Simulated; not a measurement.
# CH5FS2Si: what the fields show

Input

```
crystal:
  periodic: [false, false, false]
  atoms:
    - { symbol: C, position_ang: [-1.2642, -0.0776, 1.3421] }
    - { symbol: S, position_ang: [-0.0445, 1.1993, 0.9913] }
    - { symbol: Si, position_ang: [1.1231, 0.2639, -0.522] }
    - { symbol: F, position_ang: [1.5696, -1.219, -0.0397] }
    - { symbol: S, position_ang: [0.0401, 0.1466, -2.3412] }
    - { symbol: H, position_ang: [-1.9759, 0.3586, 2.1133] }
    - { symbol: H, position_ang: [-1.8882, -0.2267, 0.4428] }
    - { symbol: H, position_ang: [-0.8265, -0.9507, 1.6723] }
    - { symbol: H, position_ang: [0.64554, 2.38244, 1.1599] }
    - { symbol: H, position_ang: [0.9379, -0.5845, -2.9631] }
basis:
  gaussian: { orbitals: def2-SVP }
hamiltonian:
  xc: pbe
relax:
  f_tol: 0.02
  max_steps: 50
output:
  orbitals: {}
```

Launched as:

```sh
dft run input.yaml --threads 2 --pin off --max-ram 3072MiB --backend cpu --events-out ev --progress --plain --runs-dir out
```

The fields are those of the relaxed geometry.

Level of theory: RKS PBE/def2-SVP.

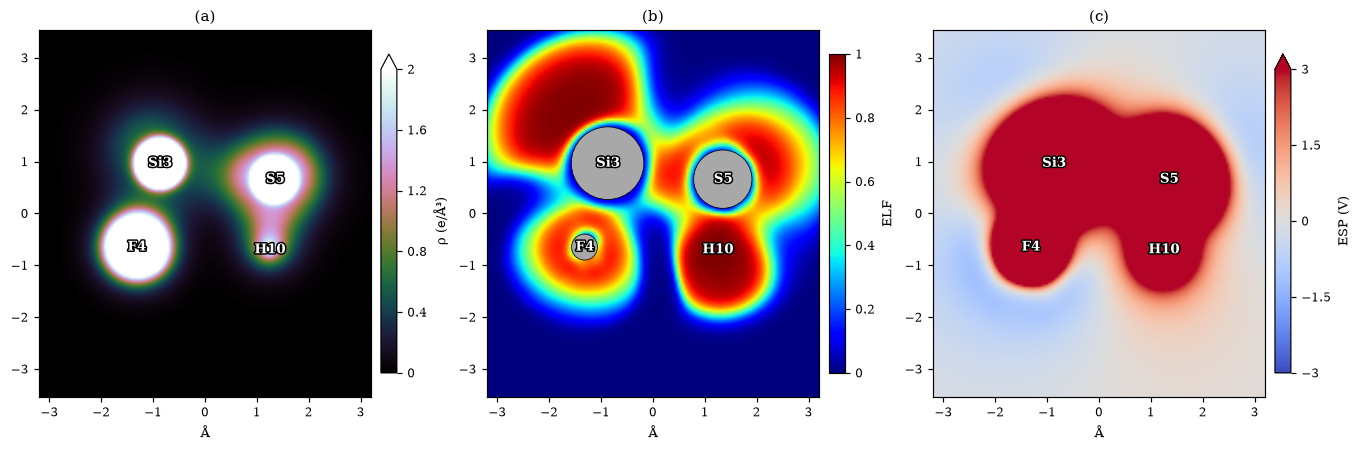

Figure 1. (a) electron density; (b) ELF; (c) electrostatic potential on the plane of atoms F4, Si3 and S5. Grey discs cover the atomic cores in the ELF map.

Q: Read the bonding off the picture.

A:
- The plane passes through Si, F, S and H nuclei.
- Si–F (1.68 Å): the density is about 0.88 e/Å³ at the midpoint; the ELF peaks at about 0.85 in the valence shell of F, 0.5 Å from its nucleus, and is about 0.35 at the midpoint.
- Si–S (2.24 Å): the density is about 0.68 e/Å³ at the midpoint, with its minimum of 0.55 e/Å³ about 0.8 Å from Si; the ELF peaks at about 0.90 between the atoms, as expected for localised, covalent bonding.
- S–H (1.36 Å): ρ is about 1.4 e/Å³ halfway; the ELF climbs to about 1 towards the hydrogen, as it does in any bond to H.
- The ELF also peaks beside F4, S5 and Si3, away from the bonds: lone-pair regions.
- In this plane, outside the dense part of the molecule, the potential is most negative (−1.1 V) near F4.

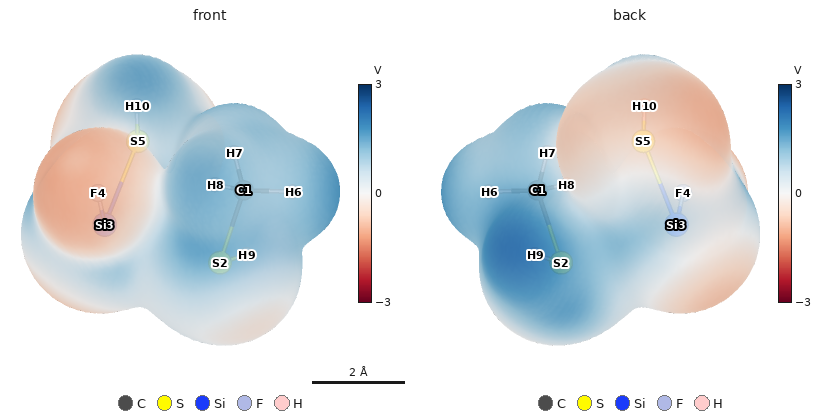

Figure 2. The molecular electrostatic potential painted on the density surface at 0.004 e/bohr³, seen from the front and from behind; the colour scale runs from red (negative) to blue (positive).

Q: Which sites attract a positive test charge, and which a negative one?

A: A positive charge is drawn to the negative regions and a negative charge to the positive ones. The most negative region (about −1.1 V, or −25 kcal/mol for a unit charge) lies over F4, the most positive (about +2.2 V, or +51 kcal/mol for a unit charge) over H9.

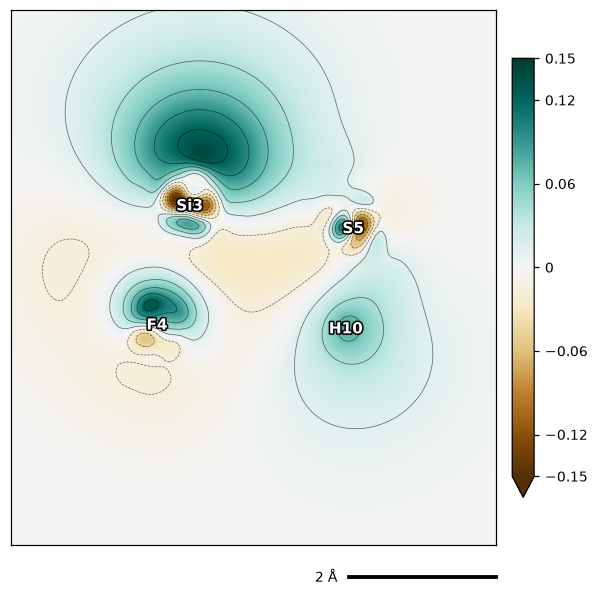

Figure 3. The LUMO on the plane of atoms F4, Si3 and S5 (values in Å⁻³ᐟ²; the overall sign is arbitrary).

Q: What is the character of this orbital?

A: Its weight (Hirshfeld) is mainly on Si3 (about 65 %), S2 (about 15 %) and S5 (about 10 %). Its energy is −1.63 eV.

The PBE/def2-SVP relaxation behind this (10 atoms in its input) took 1.7 min of wall time on 2 threads of Arm Neoverse V1, with a peak memory of 0.16 GiB. The host was shared, so the time is rough. The program was a development build.
